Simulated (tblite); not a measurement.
# Run report: C$_{4}$H$_{6}$O, saddle-point search

- system: C$_{4}$H$_{6}$O, SMILES C=C(C)C=O
- method: GFN2-xTB saddle search (eigenvector following) and harmonic vibrations, gas phase (tblite 0.8.0)

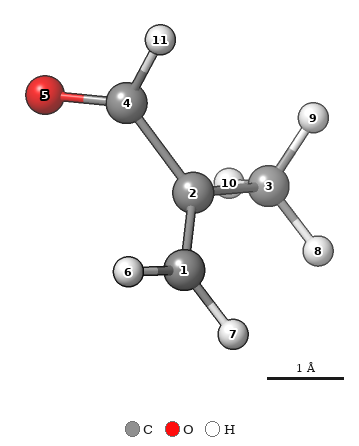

Fig. 1: The structure as given in the input (ball-and-stick view, seen at a tilt; atoms are numbered from 1 in the order of the input).

### Input
```
{"job": {"xc": "GFN2-xTB", "basis": "xTB", "kind": "saddle"}, "charge": 0, "multiplicity": 1}
C     -0.477353    -1.212406     0.752705
C      0.012312    -0.194369     0.065149
C     -0.649775     1.144571    -0.062406
C      1.313486    -0.282743    -0.655035
O      2.393433    -0.093810    -0.172201
H      0.040057    -2.153516     0.823849
H     -1.422760    -1.143626     1.263587
H     -1.618972     1.142102     0.428980
H     -0.777099     1.415212    -1.110222
H     -0.019829     1.902493     0.402107
H      1.206499    -0.523908    -1.736512
```

The first line tells a small driver script what to run in tblite; the rest is the geometry in Å.

Run on 1 CPU thread, shared host.

Launch command:
```bash
OMP_NUM_THREADS=1 python <driver script> task.json out
```

### What the program printed
```
step      E/eV     max force
  0    -425.21195   0.0396
  1    -425.20772   0.3443
  2    -425.21061   0.1260
  3    -425.21162   0.0275
  4    -425.21055   0.0364
  5    -425.20970   0.0560
  6    -425.20914   0.0324
  7    -425.20875   0.0630
  8    -425.20894   0.0151
  9    -425.20878   0.0205
 10    -425.20877   0.0075
 11    -425.20877   0.0000
lowest wavenumbers (cm-1): -134.7 139.0 250.1 264.8 374.4 591.8
```

### Trajectory as extended XYZ (Å, eV, eV/Å), 10 of the 12 frames kept, from step=0 to step=11
```
11
Properties=species:S:1:pos:R:3:forces:R:3 step=0 energy=-425.21195
C    -0.4774   -1.2124    0.7527   -0.0040   0.0140  -0.0330
C     0.0123   -0.1944    0.0651    0.0040  -0.0160   0.0080
C    -0.6498    1.1446   -0.0624    0.0100   0.0050   0.0080
C     1.3135   -0.2827   -0.6550    0.0100   0.0030   0.0010
O     2.3934   -0.0938   -0.1722    0.0040  -0.0320  -0.0010
H     0.0401   -2.1535    0.8238    0.0180   0.0050   0.0040
H    -1.4228   -1.1436    1.2636   -0.0110   0.0070   0.0080
H    -1.6190    1.1421    0.4290   -0.0030  -0.0130  -0.0120
H    -0.7771    1.4152   -1.1102   -0.0030  -0.0280   0.0030
H    -0.0198    1.9025    0.4021   -0.0020   0.0250  -0.0020
H     1.2065   -0.5239   -1.7365   -0.0230   0.0290   0.0140
11
Properties=species:S:1:pos:R:3:forces:R:3 step=1 energy=-425.20772
C    -0.4906   -1.2194    0.7315    0.0030   0.0080  -0.0130
C     0.0134   -0.1932    0.0674    0.0190  -0.0050  -0.0110
C    -0.6416    1.1500   -0.0498   -0.0010   0.0080   0.0030
C     1.3179   -0.2803   -0.6480    0.2250   0.0410   0.0460
O     2.3901    0.0024   -0.1850   -0.2900  -0.0940  -0.1600
H     0.0220   -2.1640    0.7945    0.0040   0.0040   0.0000
H    -1.4362   -1.1493    1.2422   -0.0010   0.0020   0.0020
H    -1.5990    1.1545    0.4650    0.0100  -0.0010  -0.0090
H    -0.7970    1.4070   -1.0979    0.0010  -0.0080   0.0160
H     0.0036    1.9114    0.3882   -0.0100  -0.0050  -0.0070
H     1.2173   -0.6191   -1.7080    0.0420   0.0490   0.1320
11
Properties=species:S:1:pos:R:3:forces:R:3 step=2 energy=-425.21061
C    -0.4842   -1.2155    0.7389    0.0010   0.0080  -0.0070
C     0.0153   -0.1907    0.0692   -0.0080  -0.0090   0.0090
C    -0.6470    1.1481   -0.0563    0.0010   0.0120  -0.0050
C     1.3191   -0.2803   -0.6459   -0.0810  -0.0180  -0.0180
O     2.3958   -0.0670   -0.1699    0.1100   0.0070   0.0610
H     0.0327   -2.1575    0.8051    0.0060   0.0020   0.0050
H    -1.4322   -1.1489    1.2457   -0.0020   0.0020   0.0030
H    -1.6016    1.1519    0.4636    0.0080  -0.0020  -0.0120
H    -0.8088    1.3966   -1.1054    0.0020  -0.0110   0.0170
H    -0.0038    1.9163    0.3731   -0.0130  -0.0040  -0.0080
H     1.2146   -0.5531   -1.7181   -0.0250   0.0120  -0.0450
11
Properties=species:S:1:pos:R:3:forces:R:3 step=4 energy=-425.21055
C    -0.4848   -1.2160    0.7398    0.0020   0.0040  -0.0010
C     0.0159   -0.1916    0.0706    0.0020  -0.0020   0.0010
C    -0.6454    1.1477   -0.0556   -0.0020   0.0050  -0.0020
C     1.3184   -0.2803   -0.6470    0.0190   0.0020   0.0040
O     2.3969   -0.0594   -0.1742   -0.0230  -0.0260  -0.0110
H     0.0315   -2.1582    0.8067    0.0040   0.0020   0.0040
H    -1.4326   -1.1480    1.2469    0.0000   0.0010   0.0020
H    -1.6040    1.1497    0.4567    0.0040  -0.0010  -0.0070
H    -0.7994    1.3985   -1.1050    0.0000  -0.0050   0.0070
H    -0.0061    1.9150    0.3806   -0.0080  -0.0030  -0.0060
H     1.2096   -0.5575   -1.7196    0.0010   0.0230   0.0090
11
Properties=species:S:1:pos:R:3:forces:R:3 step=5 energy=-425.20970
C    -0.4871   -1.2171    0.7356    0.0020   0.0010   0.0010
C     0.0156   -0.1914    0.0701    0.0040   0.0010  -0.0020
C    -0.6441    1.1489   -0.0532   -0.0020  -0.0010   0.0000
C     1.3190   -0.2802   -0.6462    0.0350   0.0050   0.0070
O     2.3951   -0.0392   -0.1773   -0.0440  -0.0260  -0.0230
H     0.0281   -2.1601    0.8007    0.0020   0.0020   0.0030
H    -1.4346   -1.1487    1.2434    0.0010   0.0000   0.0020
H    -1.6004    1.1522    0.4630   -0.0010  -0.0010  -0.0030
H    -0.8026    1.3988   -1.1019   -0.0010  -0.0020  -0.0020
H    -0.0021    1.9156    0.3793   -0.0020   0.0010  -0.0010
H     1.2131   -0.5788   -1.7137    0.0060   0.0210   0.0190
11
Properties=species:S:1:pos:R:3:forces:R:3 step=6 energy=-425.20914
C    -0.4891   -1.2180    0.7318    0.0010   0.0000   0.0010
C     0.0151   -0.1913    0.0691    0.0020   0.0010  -0.0010
C    -0.6431    1.1501   -0.0509   -0.0010  -0.0010   0.0000
C     1.3193   -0.2803   -0.6458    0.0200   0.0030   0.0040
O     2.3926   -0.0200   -0.1814   -0.0250  -0.0160  -0.0130
H     0.0252   -2.1616    0.7952    0.0010   0.0010   0.0020
H    -1.4359   -1.1495    1.2407    0.0000   0.0000   0.0010
H    -1.5978    1.1543    0.4679    0.0000  -0.0010  -0.0020
H    -0.8045    1.4006   -1.0991    0.0000  -0.0010  -0.0010
H     0.0013    1.9158    0.3797   -0.0010   0.0000  -0.0010
H     1.2171   -0.5999   -1.7072    0.0030   0.0140   0.0100
11
Properties=species:S:1:pos:R:3:forces:R:3 step=7 energy=-425.20875
C    -0.4918   -1.2193    0.7271    0.0000  -0.0010   0.0000
C     0.0142   -0.1913    0.0677    0.0040   0.0010  -0.0040
C    -0.6415    1.1516   -0.0479    0.0000   0.0000   0.0000
C     1.3193   -0.2806   -0.6458    0.0410   0.0070   0.0080
O     2.3888    0.0076   -0.1882   -0.0530  -0.0180  -0.0290
H     0.0212   -2.1638    0.7882    0.0000   0.0000   0.0000
H    -1.4376   -1.1501    1.2378    0.0000   0.0000   0.0000
H    -1.5954    1.1565    0.4726    0.0000   0.0000   0.0000
H    -0.8045    1.4042   -1.0954    0.0000   0.0000   0.0000
H     0.0054    1.9152    0.3827    0.0000   0.0000   0.0000
H     1.2218   -0.6297   -1.6987    0.0080   0.0110   0.0240
11
Properties=species:S:1:pos:R:3:forces:R:3 step=9 energy=-425.20878
C    -0.4916   -1.2192    0.7273    0.0000   0.0000   0.0000
C     0.0142   -0.1912    0.0677    0.0010   0.0000  -0.0010
C    -0.6416    1.1515   -0.0480    0.0000   0.0000   0.0000
C     1.3193   -0.2807   -0.6458    0.0140   0.0020   0.0030
O     2.3887    0.0060   -0.1884   -0.0170  -0.0070  -0.0090
H     0.0215   -2.1636    0.7885    0.0000   0.0000   0.0000
H    -1.4374   -1.1501    1.2380    0.0000   0.0000   0.0000
H    -1.5956    1.1563    0.4722    0.0000   0.0000   0.0000
H    -0.8044    1.4042   -1.0955    0.0000   0.0000   0.0000
H     0.0050    1.9152    0.3828    0.0000   0.0000   0.0000
H     1.2219   -0.6284   -1.6986    0.0030   0.0050   0.0080
11
Properties=species:S:1:pos:R:3:forces:R:3 step=10 energy=-425.20877
C    -0.4924   -1.2196    0.7258    0.0000   0.0000   0.0000
C     0.0140   -0.1912    0.0672    0.0000   0.0000  -0.0010
C    -0.6412    1.1520   -0.0471    0.0000   0.0000   0.0000
C     1.3193   -0.2808   -0.6458    0.0050   0.0010   0.0010
O     2.3874    0.0139   -0.1907   -0.0060  -0.0020  -0.0040
H     0.0204   -2.1642    0.7863    0.0000   0.0000   0.0000
H    -1.4379   -1.1503    1.2371    0.0000   0.0000   0.0000
H    -1.5948    1.1570    0.4738    0.0000   0.0000   0.0000
H    -0.8047    1.4052   -1.0944    0.0000   0.0000   0.0000
H     0.0063    1.9151    0.3835    0.0000   0.0000   0.0000
H     1.2236   -0.6372   -1.6956    0.0010   0.0010   0.0030
11
Properties=species:S:1:pos:R:3:forces:R:3 step=11 energy=-425.20877
C    -0.4923   -1.2195    0.7260    0.0000   0.0000   0.0000
C     0.0140   -0.1912    0.0672    0.0000   0.0000   0.0000
C    -0.6412    1.1520   -0.0472    0.0000   0.0000   0.0000
C     1.3193   -0.2808   -0.6459    0.0000   0.0000   0.0000
O     2.3875    0.0132   -0.1907    0.0000   0.0000   0.0000
H     0.0205   -2.1642    0.7866    0.0000   0.0000   0.0000
H    -1.4378   -1.1503    1.2372    0.0000   0.0000   0.0000
H    -1.5951    1.1568    0.4733    0.0000   0.0000   0.0000
H    -0.8043    1.4053   -1.0945    0.0000   0.0000   0.0000
H     0.0060    1.9151    0.3837    0.0000   0.0000   0.0000
H     1.2234   -0.6364   -1.6958    0.0000   0.0000   0.0000
```

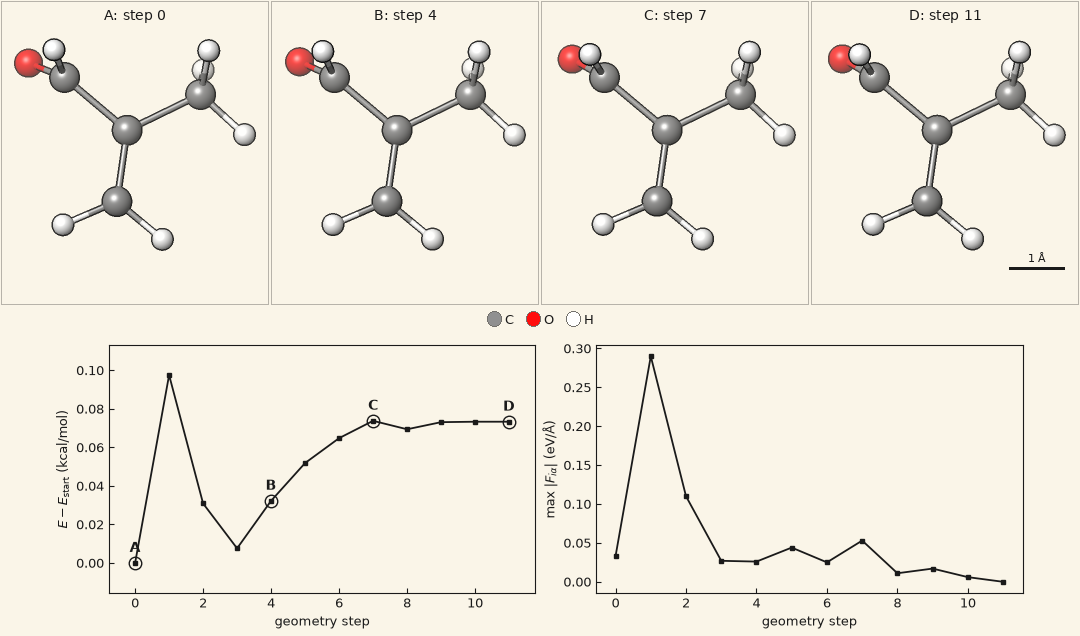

Fig. 2: Frames of the saddle-point search (ball-and-stick view, seen on its broad side) above the curves, on which the letters mark them (steps are counted from 0).

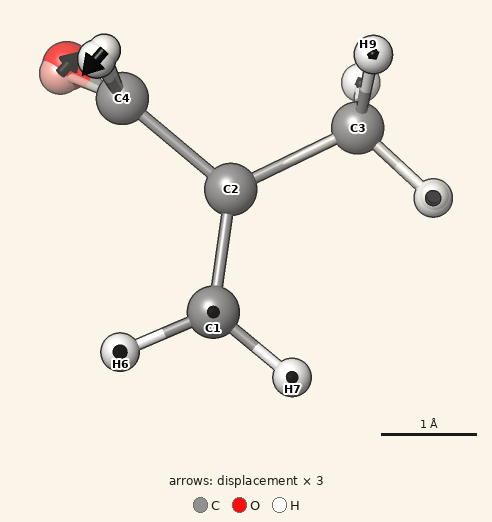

Fig. 3: Start (faint) and end (solid) with the displacements as black arrows, magnified 3 times (ball-and-stick view, seen on its broad side). The two geometries are laid on each other by the best rigid fit. Over 11 geometry steps the energy rises by 0.07 kcal/mol. Largest force component: 0.033 eV/Å at the start, under 0.0001 eV/Å at the end. H11 moves most after the best rigid fit: 0.12 Å. Largest moves by element: H 0.12 Å, O 0.11 Å, C 0.03 Å. (Atoms are counted from 1 in the order of the input.)

### Key numbers

- outcome: converged
- total energy: −425.2088 eV
- point group: C1
- wall time: 0.95 s
- peak memory: 0.19 GiB

Hardware used: one thread of AMD EPYC 9R45. The machine was shared with other jobs.
